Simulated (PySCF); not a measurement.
# C₃H₁₂OSSi₂: runs on many settings

Which settings matter for C₃H₁₂OSSi₂ (`CC(C)O[SiH2]S[SiH3]`)?

The runs use PySCF 2.14.0, with density-fitted response routines of our own; the level of theory stands in each step. All values are computed, except where a source is named. Atoms count from 0, in the outputs and in this text.

### Step 1. Starting geometry

19 atoms, charge 0, multiplicity 1; geometry from: GFN2-xTB.

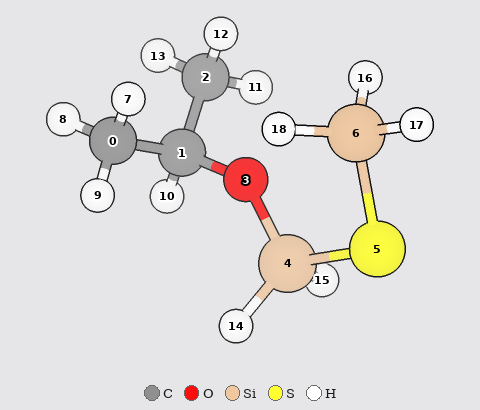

As it starts; carbon grey, oxygen red, silicon light orange, sulfur yellow, hydrogen white, atoms numbered; sticks join atoms by distance.

### Step 2. Spin-spin couplings: LDA/6-311G** in chloroform

What the job is given:

```
{"job": {"kind": "j", "xc": "LDA", "basis": "6-311G**", "solvent": "chloroform"}, "charge": 0, "multiplicity": 1}
C     -1.541021    -0.251480     1.437877
C     -1.268005    -0.035013    -0.046174
C     -1.493707     1.415795    -0.456902
O      0.073455    -0.370287    -0.317067
Si     0.654695    -1.598213    -1.189043
S      2.751099    -1.264460    -1.051027
Si     2.856788     0.453918     0.239618
H     -0.868321     0.367295     2.026536
H     -2.568054     0.013197     1.673030
H     -1.374554    -1.293432     1.699995
H     -1.925396    -0.688165    -0.635476
H     -1.266665     1.541395    -1.512663
H     -0.839491     2.066224     0.118598
H     -2.527229     1.699908    -0.280077
H      0.331349    -2.897537    -0.609595
H      0.244549    -1.526417    -2.586808
H      2.203014     1.589920    -0.395788
H      4.292907     0.652281     0.350493
H      2.254784     0.134319     1.527011
```

Method: LDA/6-311G** indirect spin-spin coupling, non-relativistic, IEF-PCM chloroform.

Command:

```console
$ OMP_NUM_THREADS=1 python probes_run.py task.json out
```

This one command runs all jobs of the session in turn.

The log of the run:

```text
coarse grid: 16656 points
cycle   1  E = -1168.5412331095  dE =  4.365e-01  |g| = 9.576e-01  |ddm| = 3.283e+00
cycle   2  E = -1167.9038347796  dE =  6.374e-01  |g| = 1.977e+00  |ddm| = 3.319e+00
cycle   3  E = -1168.6901819858  dE = -7.863e-01  |g| = 3.536e-01  |ddm| = 2.924e+00
cycle   4  E = -1168.7117430734  dE = -2.156e-02  |g| = 1.431e-01  |ddm| = 3.984e-01
cycle   5  E = -1168.7161609586  dE = -4.418e-03  |g| = 1.849e-02  |ddm| = 1.150e-01
cycle   6  E = -1168.7162227095  dE = -6.175e-05  |g| = 7.061e-03  |ddm| = 2.029e-02
cycle   7  E = -1168.7162332447  dE = -1.054e-05  |g| = 1.805e-03  |ddm| = 6.367e-03
cycle   8  E = -1168.7162339425  dE = -6.977e-07  |g| = 3.450e-04  |ddm| = 1.584e-03
final grid: 144896 points
cycle   9  E = -1168.7276202096  dE = -3.828e-05  |g| = 5.601e-03  |ddm| = 2.913e-02
cycle  10  E = -1168.7276096079  dE =  1.060e-05  |g| = 8.517e-03  |ddm| = 9.531e-03
cycle  11  E = -1168.7276274636  dE = -1.786e-05  |g| = 6.175e-04  |ddm| = 6.187e-03
cycle  12  E = -1168.7276275020  dE = -3.840e-08  |g| = 4.513e-04  |ddm| = 8.615e-04
cycle  13  E = -1168.7276275367  dE = -3.468e-08  |g| = 1.009e-04  |ddm| = 4.383e-04
cycle  14  E = -1168.7276275384  dE = -1.712e-09  |g| = 3.519e-05  |ddm| = 1.125e-04
cycle  15  E = -1168.7276275387  dE = -2.606e-10  |g| = 4.898e-06  |ddm| = 2.991e-05
converged SCF energy = -1168.7276275387

Indirect spin-spin couplings (Hz)
  i      j    bonds     total        FC       PSO       DSO        SD
  0 C    1 C    1     19.557    20.114    -0.807     0.251         -
  0 C    2 C    2      2.182     2.441    -0.267     0.008         -
  0 C    3 O    2     -3.238    -3.492     0.284    -0.030         -
  0 C    4 Si   3     -0.690    -0.650    -0.083     0.028     0.015
  0 C    7 H    1     93.338    91.344     1.185     0.809         -
  0 C    8 H    1     90.688    88.646     1.296     0.746         -
  0 C    9 H    1     91.817    89.791     1.244     0.783         -
  0 C   10 H    2      1.398     1.514    -0.047    -0.069         -
  0 C   11 H    3      7.441     7.548     0.324    -0.431         -
  0 C   12 H    3      3.338     3.349    -0.061     0.050         -
  0 C   13 H    3      0.553     0.564    -0.027     0.016         -
  0 C   14 H    4     -0.187    -0.205    -0.007     0.025         -
  1 C    2 C    1     19.920    20.487    -0.817     0.250         -
  1 C    3 O    1     21.143    22.572    -1.241    -0.188         -
  1 C    4 Si   2      0.826     0.557     0.281     0.023    -0.035
  1 C    5 S    3     -0.874    -0.746    -0.108    -0.019         -
  1 C    7 H    2     -3.707    -3.702    -0.040     0.035         -
  1 C    8 H    2      1.802     1.741     0.047     0.015         -
  1 C    9 H    2     -2.958    -2.893    -0.086     0.021         -
  1 C   10 H    1    100.701    99.433    -0.057     1.325         -
  1 C   11 H    2     -3.102    -3.045    -0.078     0.021         -
  1 C   12 H    2     -3.643    -3.632    -0.044     0.033         -
  1 C   13 H    2      1.828     1.772     0.042     0.014         -
  1 C   14 H    3      0.068     0.111     0.015    -0.058         -
  1 C   15 H    3      0.254     0.292     0.009    -0.047         -
  1 C   17 H    5     -0.195    -0.064     0.141    -0.272         -
  2 C    3 O    2     -4.525    -4.749     0.255    -0.032         -
  2 C    4 Si   3     -1.840    -1.777    -0.110     0.036     0.011
  2 C    6 Si   5      0.184     0.170     0.012    -0.002     0.005
  2 C    7 H    3      3.156     3.169    -0.055     0.042         -
  2 C    8 H    3      0.671     0.680    -0.034     0.025         -
  2 C    9 H    3      7.528     7.634     0.324    -0.431         -
  2 C   10 H    2      1.243     1.359    -0.044    -0.071         -
  2 C   11 H    1     91.929    89.919     1.228     0.781         -
  2 C   12 H    1     93.295    91.297     1.189     0.808         -
  2 C   13 H    1     90.720    88.679     1.296     0.744         -
  2 C   14 H    4      0.220     0.300     0.200    -0.281         -
  2 C   17 H    6     -0.151    -0.058     0.088    -0.182         -
  3 O    4 Si   1    -39.198   -32.553    -7.070     0.081     0.345
  3 O    6 Si   3      8.697     8.276     0.265     0.041     0.115
  3 O    7 H    3     -1.762    -1.647     0.015    -0.130         -
  3 O    8 H    3     -8.341    -8.478    -0.058     0.195         -
  3 O    9 H    3     -1.242    -1.139    -0.001    -0.102         -
  3 O   10 H    2     -1.122    -0.566    -0.526    -0.030         -
  3 O   11 H    3     -1.548    -1.435     0.006    -0.118         -
  3 O   12 H    3     -1.690    -1.567     0.004    -0.128         -
  3 O   13 H    3     -9.285    -9.411    -0.066     0.193         -
  3 O   14 H    2     -2.479    -2.649     0.039     0.132         -
  3 O   15 H    2     -2.451    -2.631     0.049     0.131         -
  3 O   16 H    4     -0.793    -0.689     0.145    -0.249         -
  3 O   17 H    4     -2.798    -2.881    -0.064     0.147         -
  3 O   18 H    4     -0.878    -0.775     0.144    -0.246         -
  4 Si   5 S    1     31.015    28.853     3.624    -0.024    -1.439
  4 Si   6 Si   2     -0.877    -0.654    -0.102    -0.004    -0.117
  4 Si   7 H    4      0.287     0.329    -0.163     0.155    -0.034
  4 Si   8 H    4     -0.365    -0.363    -0.206     0.213    -0.009
  4 Si   9 H    4      0.158     0.140     0.062    -0.046     0.002
  4 Si  10 H    3     -5.583    -5.594     0.143    -0.120    -0.012
  4 Si  12 H    4      0.326     0.395    -0.195     0.178    -0.052
  4 Si  13 H    4     -0.943    -0.931    -0.215     0.217    -0.015
  4 Si  14 H    1   -184.958  -185.538     1.252    -0.441    -0.231
  4 Si  15 H    1   -185.303  -185.886     1.255    -0.440    -0.233
  4 Si  16 H    3     -0.356    -0.428     0.022     0.022     0.028
  4 Si  17 H    3     -4.973    -5.081    -0.144     0.283    -0.031
  4 Si  18 H    3     -0.544    -0.612     0.032     0.008     0.028
  5 S    6 Si   1     27.220    26.618     2.324    -0.018    -1.705
  5 S   14 H    2      4.796     4.948    -0.108    -0.044         -
  5 S   15 H    2      5.126     5.280    -0.110    -0.044         -
  5 S   16 H    2      0.522     0.436     0.131    -0.045         -
  5 S   17 H    2     10.663    10.645     0.040    -0.022         -
  5 S   18 H    2      0.495     0.414     0.125    -0.045         -
  6 Si   7 H    6     -0.295    -0.290     0.099    -0.117     0.013
  6 Si   8 H    6     -0.243    -0.273    -0.102     0.123     0.009
  6 Si  10 H    5     -0.314    -0.373    -0.149     0.186     0.022
  6 Si  12 H    6     -0.349    -0.351     0.112    -0.129     0.018
  6 Si  13 H    6     -0.298    -0.327    -0.102     0.123     0.009
  6 Si  14 H    3      0.268     0.124    -0.083     0.193     0.033
  6 Si  15 H    3      0.047    -0.100    -0.091     0.210     0.029
  6 Si  16 H    1   -178.639  -179.080     0.962    -0.297    -0.223
  6 Si  17 H    1   -161.375  -161.764     0.842    -0.253    -0.200
  6 Si  18 H    1   -177.468  -177.902     0.953    -0.298    -0.221
  7 H    8 H    2     -7.503    -7.438     2.323    -2.387         -
  7 H    9 H    2     -6.817    -6.828     2.225    -2.214         -
  7 H   10 H    3      7.544     7.903     2.244    -2.603         -
  7 H   11 H    4     -0.422    -0.247     1.287    -1.462         -
  7 H   13 H    4     -0.188    -0.132     0.462    -0.518         -
  7 H   15 H    5     -0.205     0.184     0.864    -1.254         -
  7 H   16 H    7      0.181    -0.002    -0.402     0.585         -
  7 H   17 H    7     -0.225     0.103     0.124    -0.452         -
  7 H   18 H    7      0.606    -0.016    -1.242     1.865         -
  8 H    9 H    2     -7.676    -7.609     2.367    -2.435         -
  8 H   10 H    3      1.170     1.111     0.219    -0.160         -
  8 H   11 H    4      0.248     0.445     1.287    -1.484         -
  8 H   12 H    4     -0.194    -0.150     0.392    -0.435         -
  8 H   13 H    4      0.815     0.598    -1.038     1.254         -
  8 H   14 H    5     -0.170    -0.114     0.548    -0.605         -
  8 H   17 H    7     -0.270     0.037     0.558    -0.865         -
  9 H   10 H    3      3.124     3.026     0.091     0.007         -
  9 H   11 H    4      2.178     2.400     1.539    -1.761         -
  9 H   12 H    4     -0.403    -0.226     1.297    -1.474         -
  9 H   13 H    4      0.162     0.357     1.270    -1.465         -
  9 H   14 H    5      0.358    -0.039    -0.875     1.272         -
  9 H   15 H    5     -0.387    -0.014     0.493    -0.866         -
  9 H   17 H    7     -0.357    -0.011     0.359    -0.705         -
  9 H   18 H    7      0.318    -0.008    -0.397     0.723         -
 10 H   11 H    3      2.893     2.805     0.133    -0.045         -
 10 H   12 H    3      7.620     7.978     2.242    -2.601         -
 10 H   13 H    3      1.350     1.283     0.183    -0.117         -
 11 H   12 H    2     -6.863    -6.873     2.220    -2.210         -
 11 H   13 H    2     -7.678    -7.605     2.370    -2.443         -
 11 H   14 H    5     -0.433    -0.028     0.628    -1.033         -
 11 H   15 H    5      0.236    -0.032    -0.599     0.867         -
 11 H   16 H    7      0.400    -0.011    -0.604     1.015         -
 11 H   17 H    7     -0.353    -0.012     0.318    -0.659         -
 12 H   13 H    2     -7.473    -7.409     2.328    -2.393         -
 12 H   14 H    5     -0.181     0.175     0.824    -1.180         -
 12 H   15 H    5     -0.199    -0.039     0.562    -0.721         -
 12 H   16 H    7      0.615    -0.011    -1.226     1.852         -
 12 H   17 H    7     -0.195     0.138     0.114    -0.448         -
 12 H   18 H    7      0.252     0.002    -0.547     0.796         -
 13 H   15 H    5     -0.173    -0.099     0.539    -0.613         -
 13 H   17 H    7     -0.266     0.042     0.563    -0.871         -
 14 H   15 H    2     22.638    23.699     0.779    -1.840         -
 14 H   16 H    4     -0.410     0.275     0.671    -1.357         -
 14 H   17 H    4     -0.623     0.039     0.573    -1.235         -
 14 H   18 H    4      0.203     0.296     0.046    -0.140         -
 15 H   17 H    4     -0.523     0.155     0.593    -1.272         -
 15 H   18 H    4     -0.501     0.197     0.682    -1.380         -
 16 H   17 H    2      5.883     7.031     0.920    -2.067         -
 16 H   18 H    2      7.329     8.429     0.780    -1.880         -
 17 H   18 H    2      5.520     6.669     0.920    -2.069         -
```

It took 19 s on 1 thread of Arm Neoverse V1, shared host; peak memory 0.86 GiB.

The basis is not made for couplings: without tight functions at the nuclei these values are rough.

Couplings of 1 Hz or more over one to four bonds, nine at most for each number, with means over like pairs (isotopes 13C, 1H, 17O, 33S, 29Si):

| pair | bonds | J (Hz) | Fermi contact (Hz) | dihedral (°) |
| --- | --- | --- | --- | --- |
| Si4–H14 | 1 | -185.1 | -185.7 | – |
| Si6–H16 | 1 | -172.5 | -172.9 | – |
| C1–H10 | 1 | 100.7 | 99.4 | – |
| C0–H7 | 1 | 92.0 | 89.9 | – |
| O3–Si4 | 1 | -39.2 | -32.6 | – |
| Si4–S5 | 1 | 31.0 | 28.9 | – |
| S5–Si6 | 1 | 27.2 | 26.6 | – |
| C1–O3 | 1 | 21.1 | 22.6 | – |
| C0–C1 | 1 | 19.7 | 20.3 | – |
| H14–H15 | 2 | 22.6 | 23.7 | – |
| H7–H8 | 2 | -7.3 | -7.3 | – |
| H16–H17 | 2 | 6.2 | 7.4 | – |
| S5–H14 | 2 | 5.0 | 5.1 | – |
| S5–H16 | 2 | 3.9 | 3.8 | – |
| C0–O3 | 2 | -3.9 | -4.1 | – |
| O3–H14 | 2 | -2.5 | -2.6 | – |
| C0–C2 | 2 | 2.2 | 2.4 | – |
| C1–H7 | 2 | -1.6 | -1.6 | – |
| O3–Si6 | 3 | 8.7 | 8.3 | 2 |
| Si4–H10 | 3 | -5.6 | -5.6 | -7 |
| O3–H7 | 3 | -4.0 | -3.9 | – |
| H7–H10 | 3 | 4.0 | 4.0 | – |
| C0–H11 | 3 | 3.8 | 3.8 | – |
| Si4–H16 | 3 | -2.0 | -2.0 | – |
| C0–Si4 | 3 | -1.3 | -1.2 | – |
| O3–H16 | 4 | -1.5 | -1.4 | – |

Means hide unlike values in this fixed geometry: S5–H16 from 0.5 to 10.7 Hz; C1–H7 from -3.7 to 1.8 Hz; O3–H7 from -9.3 to -1.2 Hz. They hold only if the pairs exchange fast.

The spin-dipole term was solved for some atoms only; pairs without it lack that part.

The response was solved for the nuclei of C, H, Si alone, so couplings that need other nuclei can be missing.

Quadrupole couplings from the field gradients of the same density:

| atom | isotope | eQq/h (MHz) | η |
| --- | --- | --- | --- |
| S5 | 33S | 24.6 | 0.85 |
| O3 | 17O | -9.339 | 0.47 |

[end of part 1 of 4]
